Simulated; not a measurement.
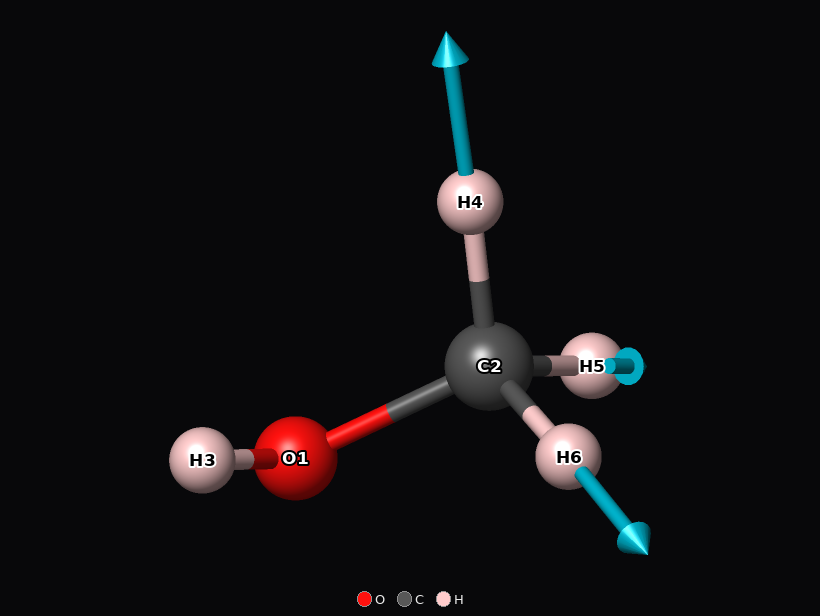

The arrows show one normal mode. Harmonic vibrations computed with RKS PBE0-D4/def2-TZVP at a stationary point of the same level.

Q: What kind of motion is it?

A: Mostly in-phase stretching of 2 C–H bonds.

Q: Estimate its harmonic wavenumber.

A: 3005 cm⁻¹; it is mode 9 of 12 counted from the lowest.

The PBE0-D4/def2-TZVP vibrational analysis behind this (6 atoms in its input) took 9 s (wall time) on 4 threads of Arm Neoverse V2. The host was shared, and the program was a development build.
